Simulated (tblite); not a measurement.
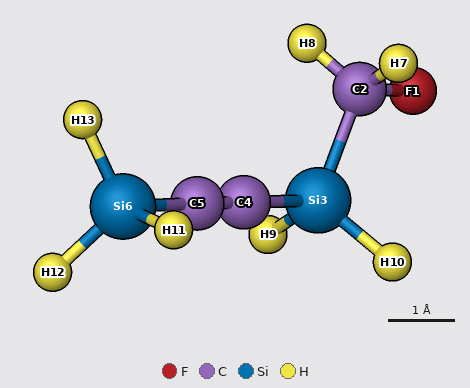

The starting structure (ball-and-stick view, seen at a tilt; atoms are numbered from 1 in the order of the input).

**Geometry relaxation of C3H7FSi2 (part 1 of 2)**

- system: C3H7FSi2
- method: GFN2-xTB geometry optimisation, gas phase (tblite 0.8.0)

It belongs to a series of runs on one base structure; here: H on Si replaced by CH2F.

Input file:
```
{"job": {"kind": "relax", "xc": "GFN2-xTB", "basis": "xTB"}, "charge": 0, "multiplicity": 1}
F     -3.865100    -0.215000     0.807800
C     -2.588600    -0.593000     0.580800
Si    -1.477100     0.883900     0.545100
C      0.310700     0.426300     0.234500
C      1.460400     0.123100     0.059800
Si     3.251400    -0.318400    -0.246900
H     -2.305100    -1.279600     1.392500
H     -2.555800    -1.146200    -0.348100
H     -1.906900     1.814200    -0.538000
H     -1.570000     1.638300     1.827800
H      3.975100    -0.447800     1.045700
H      3.919300     0.725800    -1.058300
H      3.347300    -1.610900    -0.956200
```

The first line tells a small driver script what to run in tblite; the rest is the geometry in Å.

Run as:
```bash
OMP_NUM_THREADS=1 python <driver script> task.json out
```

The program's output:
```
step      E/eV     max force
  0    -492.45715    2.386
  1    -492.51139    3.003
  2    -492.56878    0.756
  3    -492.58070    0.217
  4    -492.58614    0.168
  5    -492.59074    0.222
  6    -492.59312    0.140
  7    -492.59476    0.093
  8    -492.59625    0.121
  9    -492.59837    0.173
 10    -492.60034    0.141
 11    -492.60160    0.080
 12    -492.60233    0.070
 13    -492.60287    0.072
 14    -492.60324    0.058
 15    -492.60342    0.039
 16    -492.60354    0.033
 17    -492.60368    0.044
 18    -492.60390    0.065
 19    -492.60418    0.061
 20    -492.60444    0.045
 21    -492.60467    0.040
 22    -492.60486    0.040
 23    -492.60504    0.041
 24    -492.60522    0.037
 25    -492.60540    0.040
 26    -492.60559    0.042
 27    -492.60577    0.048
 28    -492.60591    0.037
 29    -492.60600    0.028
 30    -492.60610    0.040
 31    -492.60624    0.039
 32    -492.60638    0.049
 33    -492.60652    0.042
 34    -492.60665    0.039
 35    -492.60680    0.052
 36    -492.60695    0.043
 37    -492.60706    0.025
 38    -492.60712    0.018
 39    -492.60717    0.021
 40    -492.60725    0.030
 41    -492.60739    0.045
 42    -492.60759    0.053
 43    -492.60777    0.036
 44    -492.60786    0.020
 45    -492.60791    0.021
 46    -492.60799    0.027
 47    -492.60813    0.048
 48    -492.60836    0.059
 49    -492.60858    0.045
 50    -492.60870    0.021
 51    -492.60876    0.018
 52    -492.60881    0.024
 53    -492.60890    0.031
 54    -492.60898    0.024
 55    -492.60902    0.010
 56    -492.60903    0.008
```

Trajectory as extended XYZ (Å, eV, eV/Å), 36 of the 57 frames kept, from step=0 to step=56:
```
13
Properties=species:S:1:pos:R:3:forces:R:3 step=0 energy=-492.45715
F    -3.8651   -0.2150    0.8078   -0.9630   0.1880   0.0990
C    -2.5886   -0.5930    0.5808    0.4350  -1.1990   0.3720
Si   -1.4771    0.8839    0.5451    1.2430   2.0350  -0.0800
C     0.3107    0.4263    0.2345   -1.4340   0.1430   0.2620
C     1.4604    0.1231    0.0598    1.3640  -0.3200  -0.2510
Si    3.2514   -0.3184   -0.2469    0.2010   0.0110   0.1110
H    -2.3051   -1.2796    1.3925   -0.1220  -0.0530  -0.0930
H    -2.5558   -1.1462   -0.3481   -0.1490  -0.2920  -0.3410
H    -1.9069    1.8142   -0.5380    0.0810  -0.3110   0.1920
H    -1.5700    1.6383    1.8278    0.0300  -0.3090  -0.2560
H     3.9751   -0.4478    1.0457   -0.2860   0.0680  -0.2510
H     3.9193    0.7258   -1.0583   -0.2520  -0.1440   0.1510
H     3.3473   -1.6109   -0.9562   -0.1490   0.1820   0.0860
13
Properties=species:S:1:pos:R:3:forces:R:3 step=2 energy=-492.56878
F    -3.8894   -0.2111    0.8101    0.2890  -0.1900  -0.0590
C    -2.5770   -0.6202    0.5895   -0.0440   0.6960  -0.2540
Si   -1.4473    0.9404    0.5436    0.0670  -0.0590  -0.0190
C     0.3067    0.4204    0.2364   -0.3820   0.0220   0.0960
C     1.4649    0.1230    0.0578    0.7260  -0.1590  -0.1410
Si    3.2601   -0.3191   -0.2443   -0.1290  -0.0080   0.0200
H    -2.3083   -1.2840    1.3925   -0.0010  -0.3900   0.3320
H    -2.5606   -1.1553   -0.3581   -0.1080  -0.1380  -0.0360
H    -1.9049    1.8058   -0.5336   -0.0440   0.0820  -0.1990
H    -1.5690    1.6298    1.8215    0.0370   0.0280   0.1850
H     3.9663   -0.4457    1.0384   -0.1380   0.0450  -0.0160
H     3.9114    0.7216   -1.0538   -0.1540  -0.0150   0.0560
H     3.3426   -1.6053   -0.9535   -0.1190   0.0860   0.0360
13
Properties=species:S:1:pos:R:3:forces:R:3 step=3 energy=-492.58070
F    -3.8855   -0.2136    0.8093    0.1210  -0.1040  -0.0420
C    -2.5776   -0.6110    0.5862    0.1170   0.1610   0.0050
Si   -1.4473    0.9394    0.5434    0.1090   0.0850  -0.0240
C     0.3068    0.4195    0.2368    0.0160  -0.0810   0.0320
C     1.4693    0.1223    0.0568    0.2070  -0.0300  -0.0580
Si    3.2589   -0.3193   -0.2442   -0.0410  -0.0160   0.0090
H    -2.3083   -1.2890    1.3968   -0.0700  -0.1030   0.0170
H    -2.5620   -1.1570   -0.3586   -0.0910  -0.0730   0.0110
H    -1.9054    1.8069   -0.5361   -0.0210   0.0540  -0.1540
H    -1.5685    1.6301    1.8238    0.0410   0.0060   0.1380
H     3.9646   -0.4451    1.0382   -0.1300   0.0420  -0.0060
H     3.9095    0.7214   -1.0531   -0.1450  -0.0080   0.0480
H     3.3411   -1.6042   -0.9531   -0.1150   0.0650   0.0250
13
Properties=species:S:1:pos:R:3:forces:R:3 step=5 energy=-492.59074
F    -3.8791   -0.2198    0.8068    0.0410   0.0160  -0.0120
C    -2.5694   -0.6030    0.5854    0.1000  -0.1930   0.0470
Si   -1.4382    0.9498    0.5418    0.0350   0.0190  -0.0130
C     0.3126    0.4123    0.2384    0.1070  -0.0550   0.0070
C     1.4775    0.1218    0.0537   -0.1300   0.0390   0.0070
Si    3.2578   -0.3206   -0.2435    0.0280  -0.0160  -0.0080
H    -2.3126   -1.2965    1.3985   -0.0280   0.0940  -0.1390
H    -2.5680   -1.1619   -0.3577    0.0080   0.0400   0.0890
H    -1.9064    1.8097   -0.5460    0.0270   0.0160  -0.0700
H    -1.5654    1.6298    1.8323    0.0580  -0.0080   0.0470
H     3.9552   -0.4421    1.0378   -0.0690   0.0260   0.0720
H     3.8990    0.7209   -1.0497   -0.0860   0.0510  -0.0040
H     3.3328   -1.5998   -0.9514   -0.0910  -0.0290  -0.0220
13
Properties=species:S:1:pos:R:3:forces:R:3 step=6 energy=-492.59312
F    -3.8759   -0.2218    0.8057    0.0310   0.0470   0.0000
C    -2.5649   -0.6034    0.5856    0.0470  -0.1300   0.0220
Si   -1.4343    0.9536    0.5410   -0.0150  -0.0160  -0.0050
C     0.3149    0.4092    0.2393    0.0360  -0.0160   0.0120
C     1.4796    0.1219    0.0525   -0.1160   0.0280   0.0100
Si    3.2577   -0.3213   -0.2434    0.0260  -0.0130  -0.0050
H    -2.3145   -1.2977    1.3968    0.0220   0.0660  -0.0850
H    -2.5699   -1.1629   -0.3557    0.0480   0.0300   0.0440
H    -1.9062    1.8110   -0.5508    0.0480  -0.0090  -0.0250
H    -1.5631    1.6295    1.8362    0.0620  -0.0190   0.0000
H     3.9505   -0.4405    1.0391   -0.0490   0.0200   0.0880
H     3.8936    0.7218   -1.0486   -0.0620   0.0680  -0.0220
H     3.3280   -1.5989   -0.9513   -0.0780  -0.0550  -0.0350
13
Properties=species:S:1:pos:R:3:forces:R:3 step=8 energy=-492.59625
F    -3.8696   -0.2215    0.8045    0.0140   0.0570   0.0120
C    -2.5581   -0.6066    0.5859   -0.0340   0.0790  -0.0340
Si   -1.4313    0.9561    0.5398   -0.0440  -0.0290   0.0050
C     0.3162    0.4058    0.2416   -0.0830   0.0330   0.0200
C     1.4797    0.1225    0.0510    0.0190  -0.0150  -0.0030
Si    3.2582   -0.3228   -0.2433   -0.0180  -0.0040   0.0080
H    -2.3145   -1.2977    1.3927    0.0900  -0.0480   0.0660
H    -2.5690   -1.1634   -0.3524    0.0770  -0.0260  -0.0660
H    -1.9029    1.8117   -0.5576    0.0620  -0.0410   0.0300
H    -1.5568    1.6279    1.8405    0.0560  -0.0320  -0.0520
H     3.9421   -0.4374    1.0455   -0.0410   0.0120   0.0540
H     3.8837    0.7269   -1.0486   -0.0430   0.0500  -0.0180
H     3.3179   -1.6009   -0.9531   -0.0550  -0.0370  -0.0210
13
Properties=species:S:1:pos:R:3:forces:R:3 step=10 energy=-492.60034
F    -3.8600   -0.2158    0.8038   -0.0090   0.0160   0.0100
C    -2.5507   -0.6081    0.5847   -0.0520   0.1170  -0.0350
Si   -1.4308    0.9565    0.5386    0.0090  -0.0240   0.0040
C     0.3143    0.4030    0.2459   -0.0650   0.0350  -0.0020
C     1.4772    0.1230    0.0495    0.0840  -0.0430  -0.0020
Si    3.2573   -0.3252   -0.2428   -0.0770   0.0130   0.0110
H    -2.3069   -1.2993    1.3901    0.0840  -0.0580   0.0970
H    -2.5606   -1.1653   -0.3525    0.0570  -0.0300  -0.0900
H    -1.8928    1.8093   -0.5646    0.0410  -0.0330   0.0420
H    -1.5428    1.6231    1.8420    0.0250  -0.0130  -0.0460
H     3.9265   -0.4321    1.0593   -0.0470   0.0020  -0.0450
H     3.8660    0.7382   -1.0501   -0.0350  -0.0280   0.0250
H     3.2989   -1.6068   -0.9573   -0.0160   0.0470   0.0320
13
Properties=species:S:1:pos:R:3:forces:R:3 step=11 energy=-492.60160
F    -3.8574   -0.2130    0.8039   -0.0100  -0.0100   0.0030
C    -2.5493   -0.6074    0.5839   -0.0200   0.0350  -0.0120
Si   -1.4307    0.9560    0.5383    0.0300  -0.0240   0.0020
C     0.3133    0.4027    0.2471   -0.0080   0.0170  -0.0160
C     1.4763    0.1226    0.0492    0.0350  -0.0330   0.0080
Si    3.2556   -0.3258   -0.2424   -0.0710   0.0150   0.0060
H    -2.3023   -1.3003    1.3907    0.0480  -0.0020   0.0360
H    -2.5561   -1.1663   -0.3544    0.0340   0.0000  -0.0410
H    -1.8882    1.8076   -0.5657    0.0260  -0.0150   0.0250
H    -1.5373    1.6211    1.8411    0.0130   0.0030  -0.0210
H     3.9203   -0.4303    1.0631   -0.0440  -0.0020  -0.0670
H     3.8593    0.7416   -1.0501   -0.0310  -0.0490   0.0350
H     3.2921   -1.6080   -0.9581   -0.0030   0.0640   0.0430
13
Properties=species:S:1:pos:R:3:forces:R:3 step=13 energy=-492.60287
F    -3.8560   -0.2115    0.8041    0.0040  -0.0370  -0.0070
C    -2.5488   -0.6066    0.5829    0.0320  -0.0570   0.0130
Si   -1.4292    0.9545    0.5382    0.0160  -0.0100   0.0030
C     0.3131    0.4032    0.2470    0.0330  -0.0050  -0.0210
C     1.4756    0.1209    0.0498   -0.0510  -0.0080   0.0200
Si    3.2510   -0.3254   -0.2419   -0.0160   0.0070  -0.0030
H    -2.2963   -1.3003    1.3921   -0.0020   0.0560  -0.0450
H    -2.5507   -1.1665   -0.3575    0.0040   0.0330   0.0290
H    -1.8831    1.8054   -0.5651    0.0100   0.0080  -0.0010
H    -1.5324    1.6198    1.8392    0.0050   0.0170   0.0080
H     3.9133   -0.4291    1.0627   -0.0220  -0.0060  -0.0350
H     3.8526    0.7417   -1.0485   -0.0140  -0.0280   0.0170
H     3.2867   -1.6057   -0.9566    0.0020   0.0290   0.0230
13
Properties=species:S:1:pos:R:3:forces:R:3 step=14 energy=-492.60324
F    -3.8554   -0.2121    0.8040    0.0070  -0.0410  -0.0080
C    -2.5480   -0.6069    0.5827    0.0330  -0.0410   0.0100
Si   -1.4281    0.9537    0.5382   -0.0040   0.0060   0.0050
C     0.3132    0.4034    0.2465    0.0120  -0.0050  -0.0150
C     1.4751    0.1199    0.0504   -0.0510  -0.0040   0.0170
Si    3.2488   -0.3250   -0.2417    0.0030   0.0030  -0.0030
H    -2.2944   -1.2993    1.3920   -0.0050   0.0430  -0.0380
H    -2.5490   -1.1659   -0.3580    0.0000   0.0270   0.0280
H    -1.8813    1.8050   -0.5649    0.0070   0.0100  -0.0040
H    -1.5307    1.6199    1.8388    0.0040   0.0160   0.0100
H     3.9103   -0.4288    1.0614   -0.0070  -0.0080  -0.0080
H     3.8500    0.7408   -1.0474   -0.0030  -0.0060   0.0010
H     3.2851   -1.6040   -0.9553    0.0030   0.0010   0.0070
13
Properties=species:S:1:pos:R:3:forces:R:3 step=16 energy=-492.60354
F    -3.8541   -0.2146    0.8034    0.0000  -0.0330  -0.0040
C    -2.5459   -0.6076    0.5825    0.0060   0.0200  -0.0040
Si   -1.4276    0.9536    0.5385   -0.0160   0.0250   0.0070
C     0.3125    0.4034    0.2457   -0.0280   0.0010  -0.0040
C     1.4738    0.1185    0.0513   -0.0060  -0.0110   0.0050
Si    3.2469   -0.3248   -0.2417   -0.0010  -0.0020  -0.0010
H    -2.2926   -1.2976    1.3909    0.0140  -0.0060   0.0090
H    -2.5473   -1.1647   -0.3576    0.0080   0.0000  -0.0060
H    -1.8792    1.8050   -0.5653    0.0050   0.0090  -0.0010
H    -1.5288    1.6206    1.8391    0.0020   0.0130   0.0050
H     3.9073   -0.4288    1.0607    0.0050  -0.0080   0.0120
H     3.8473    0.7404   -1.0466    0.0060   0.0110  -0.0120
H     3.2833   -1.6030   -0.9543    0.0040  -0.0180  -0.0050
13
Properties=species:S:1:pos:R:3:forces:R:3 step=18 energy=-492.60390
F    -3.8528   -0.2209    0.8023   -0.0200  -0.0120   0.0040
C    -2.5427   -0.6073    0.5822   -0.0270   0.0440  -0.0100
Si   -1.4287    0.9560    0.5396   -0.0080   0.0220   0.0020
C     0.3097    0.4034    0.2441   -0.0320   0.0030   0.0060
C     1.4706    0.1159    0.0531    0.0340  -0.0140  -0.0090
Si    3.2448   -0.3246   -0.2418   -0.0140  -0.0070   0.0020
H    -2.2891   -1.2956    1.3899    0.0350  -0.0390   0.0380
H    -2.5444   -1.1630   -0.3575    0.0280  -0.0200  -0.0340
H    -1.8764    1.8062   -0.5660   -0.0060   0.0180  -0.0060
H    -1.5264    1.6229    1.8401   -0.0040   0.0150   0.0090
H     3.9044   -0.4298    1.0610    0.0070  -0.0050   0.0100
H     3.8449    0.7409   -1.0470    0.0020   0.0050  -0.0070
H     3.2818   -1.6037   -0.9536    0.0050  -0.0120  -0.0050
13
Properties=species:S:1:pos:R:3:forces:R:3 step=19 energy=-492.60418
F    -3.8526   -0.2268    0.8016   -0.0280   0.0010   0.0090
C    -2.5407   -0.6065    0.5819   -0.0370   0.0280  -0.0050
Si   -1.4300    0.9587    0.5406   -0.0010   0.0130  -0.0030
C     0.3070    0.4035    0.2427   -0.0130  -0.0010   0.0110
C     1.4678    0.1135    0.0546    0.0380  -0.0080  -0.0160
Si    3.2427   -0.3247   -0.2418   -0.0140  -0.0110   0.0030
H    -2.2852   -1.2944    1.3897    0.0380  -0.0370   0.0300
H    -2.5411   -1.1619   -0.3582    0.0380  -0.0200  -0.0320
H    -1.8743    1.8076   -0.5664   -0.0150   0.0270  -0.0110
H    -1.5247    1.6254    1.8410   -0.0080   0.0180   0.0130
H     3.9024   -0.4308    1.0613    0.0050  -0.0020   0.0040
H     3.8432    0.7413   -1.0475   -0.0060  -0.0030   0.0020
H     3.2811   -1.6045   -0.9530    0.0040  -0.0040  -0.0040
13
Properties=species:S:1:pos:R:3:forces:R:3 step=21 energy=-492.60467
F    -3.8540   -0.2377    0.8006   -0.0160   0.0050   0.0090
C    -2.5388   -0.6050    0.5815   -0.0130  -0.0260   0.0090
Si   -1.4324    0.9641    0.5423    0.0020  -0.0070  -0.0100
C     0.3024    0.4034    0.2405    0.0270  -0.0070   0.0180
C     1.4633    0.1091    0.0567    0.0010   0.0120  -0.0190
Si    3.2387   -0.3253   -0.2418    0.0060  -0.0160   0.0030
H    -2.2765   -1.2932    1.3900    0.0150   0.0020  -0.0210
H    -2.5332   -1.1602   -0.3605    0.0350   0.0020   0.0080
H    -1.8715    1.8120   -0.5675   -0.0230   0.0320  -0.0070
H    -1.5224    1.6312    1.8431   -0.0130   0.0140   0.0050
H     3.8993   -0.4331    1.0615   -0.0010   0.0040  -0.0060
H     3.8402    0.7412   -1.0480   -0.0200  -0.0180   0.0150
H     3.2805   -1.6060   -0.9520    0.0010   0.0040  -0.0040
13
Properties=species:S:1:pos:R:3:forces:R:3 step=22 energy=-492.60486
F    -3.8551   -0.2414    0.8006   -0.0010  -0.0020   0.0050
C    -2.5388   -0.6048    0.5815    0.0090  -0.0320   0.0100
Si   -1.4333    0.9661    0.5426   -0.0010  -0.0090  -0.0100
C     0.3013    0.4032    0.2403    0.0290  -0.0060   0.0190
C     1.4621    0.1078    0.0568   -0.0170   0.0170  -0.0170
Si    3.2374   -0.3260   -0.2416    0.0130  -0.0150   0.0030
H    -2.2729   -1.2931    1.3898    0.0000   0.0170  -0.0360
H    -2.5294   -1.1598   -0.3613    0.0230   0.0110   0.0250
H    -1.8713    1.8145   -0.5681   -0.0200   0.0230   0.0040
H    -1.5221    1.6337    1.8441   -0.0130   0.0070  -0.0080
H     3.8984   -0.4338    1.0615   -0.0020   0.0040  -0.0060
H     3.8387    0.7408   -1.0479   -0.0210  -0.0190   0.0160
H     3.2803   -1.6065   -0.9519    0.0000   0.0010  -0.0050
13
Properties=species:S:1:pos:R:3:forces:R:3 step=24 energy=-492.60522
F    -3.8564   -0.2478    0.8007    0.0260  -0.0170  -0.0030
C    -2.5380   -0.6051    0.5817    0.0320   0.0040   0.0000
Si   -1.4347    0.9689    0.5424   -0.0010   0.0020  -0.0060
C     0.3003    0.4027    0.2415    0.0020   0.0080   0.0170
C     1.4604    0.1065    0.0556   -0.0180   0.0140  -0.0100
Si    3.2358   -0.3283   -0.2411    0.0010  -0.0110   0.0040
H    -2.2667   -1.2928    1.3881   -0.0110   0.0120  -0.0170
H    -2.5217   -1.1589   -0.3615   -0.0010   0.0110   0.0180
H    -1.8721    1.8200   -0.5689   -0.0100  -0.0010   0.0300
H    -1.5221    1.6380    1.8451   -0.0120  -0.0070  -0.0340
H     3.8964   -0.4345    1.0617    0.0020   0.0010   0.0030
H     3.8346    0.7392   -1.0467   -0.0100  -0.0080   0.0070
H     3.2797   -1.6076   -0.9521    0.0000  -0.0090  -0.0080
13
Properties=species:S:1:pos:R:3:forces:R:3 step=26 energy=-492.60559
F    -3.8554   -0.2567    0.8005    0.0290  -0.0100  -0.0070
C    -2.5345   -0.6045    0.5818    0.0190   0.0360  -0.0120
Si   -1.4362    0.9723    0.5419    0.0090   0.0100   0.0000
C     0.2985    0.4028    0.2441   -0.0220   0.0200   0.0090
C     1.4575    0.1056    0.0535    0.0110   0.0000  -0.0040
Si    3.2332   -0.3316   -0.2403   -0.0230  -0.0050   0.0030
H    -2.2599   -1.2915    1.3852    0.0050  -0.0150   0.0330
H    -2.5126   -1.1570   -0.3607   -0.0120  -0.0060  -0.0220
H    -1.8733    1.8263   -0.5677   -0.0080  -0.0100   0.0300
H    -1.5225    1.6426    1.8437   -0.0140  -0.0060  -0.0280
H     3.8937   -0.4353    1.0623    0.0040  -0.0040   0.0090
H     3.8286    0.7372   -1.0450    0.0030   0.0040  -0.0050
H     3.2784   -1.6097   -0.9529    0.0000  -0.0140  -0.0060
13
Properties=species:S:1:pos:R:3:forces:R:3 step=27 energy=-492.60577
F    -3.8541   -0.2621    0.8001    0.0220   0.0010  -0.0070
C    -2.5319   -0.6038    0.5816    0.0090   0.0230  -0.0120
Si   -1.4369    0.9745    0.5417    0.0110   0.0080   0.0020
C     0.2972    0.4034    0.2455   -0.0170   0.0210   0.0020
C     1.4554    0.1051    0.0525    0.0190  -0.0050   0.0010
Si    3.2312   -0.3335   -0.2398   -0.0240  -0.0020   0.0000
H    -2.2559   -1.2908    1.3842    0.0140  -0.0190   0.0420
H    -2.5078   -1.1558   -0.3607   -0.0100  -0.0110  -0.0330
H    -1.8740    1.8294   -0.5661   -0.0120  -0.0050   0.0170
H    -1.5231    1.6451    1.8422   -0.0160   0.0010  -0.0090
H     3.8923   -0.4359    1.0628    0.0010  -0.0060   0.0080
H     3.8254    0.7360   -1.0442    0.0060   0.0060  -0.0070
H     3.2779   -1.6112   -0.9534   -0.0020  -0.0120  -0.0020
13
Properties=species:S:1:pos:R:3:forces:R:3 step=29 energy=-492.60600
F    -3.8519   -0.2683    0.7994    0.0100   0.0160  -0.0050
C    -2.5283   -0.6029    0.5811    0.0060  -0.0260  -0.0030
Si   -1.4374    0.9773    0.5416    0.0010  -0.0020   0.0040
C     0.2957    0.4052    0.2470    0.0110   0.0140  -0.0080
C     1.4531    0.1045    0.0517    0.0040  -0.0030   0.0090
Si    3.2282   -0.3358   -0.2392    0.0020  -0.0010  -0.0050
H    -2.2509   -1.2902    1.3845    0.0140   0.0010   0.0110
H    -2.5029   -1.1547   -0.3620   -0.0020  -0.0050  -0.0160
H    -1.8759    1.8329   -0.5633   -0.0170   0.0060  -0.0060
H    -1.5251    1.6483    1.8400   -0.0160   0.0120   0.0190
H     3.8911   -0.4371    1.0632   -0.0080  -0.0070  -0.0020
H     3.8224    0.7346   -1.0435    0.0020  -0.0020  -0.0030
H     3.2776   -1.6134   -0.9540   -0.0060  -0.0040   0.0050
```

Cost: the GFN2-xTB geometry optimisation behind this (13 atoms in its input) took 0.54 s (wall time) on one thread of Arm Neoverse N1, with a peak memory of 0.18 GiB. The host was shared with other jobs, which can slow a run.
